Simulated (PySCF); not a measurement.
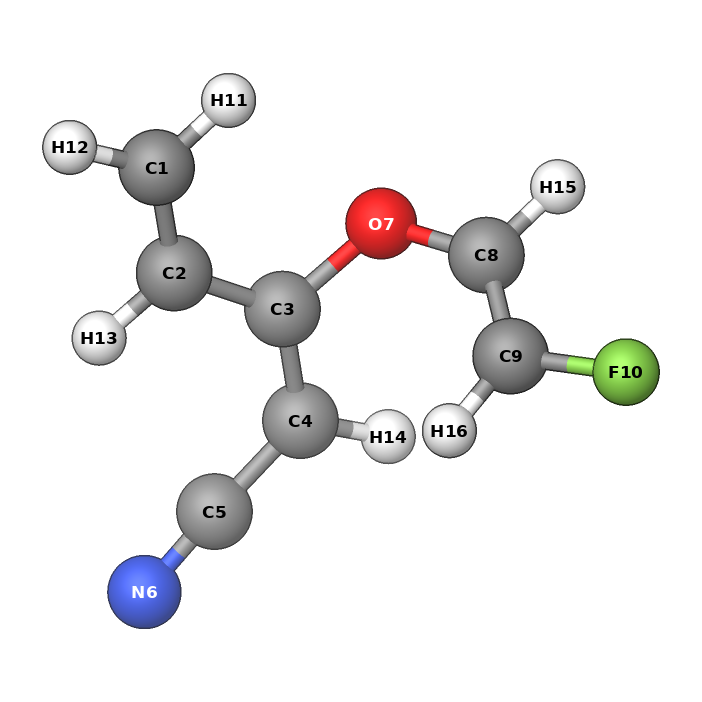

State: charge −1, doublet. Computed geometry: GFN2-xTB optimisation. No frequency run is at hand to confirm it as a minimum. Properties computed with UKS B3LYP, pcH-1 on C F H N O, non-relativistic (PySCF 2.14.0).

Give the isotropic hyperfine couplings (Fermi-contact term alone) of C1, C2, C3, C4, C5, N6, O7, C8, C9, F10, H11, H12, H13, H14, H15, H16.

```csv
atom,isotope,a_iso (MHz)
C1,13C,35.5
C2,13C,−25.0
C3,13C,24.1
C4,13C,8.8
C5,13C,−19.3
N6,14N,4.4
O7,17O,−7.8
C8,13C,19.3
C9,13C,0.0
F10,19F,1.0
H11,1H,−27.7
H12,1H,−28.5
H13,1H,1.6
H14,1H,−17.5
H15,1H,−1.9
H16,1H,−0.6
```

The PySCF run behind this (16 atoms in its input) took 1.8 min (wall time) on one thread of Arm Neoverse V1, with a peak memory of 0.99 GiB. The host was shared with other jobs.
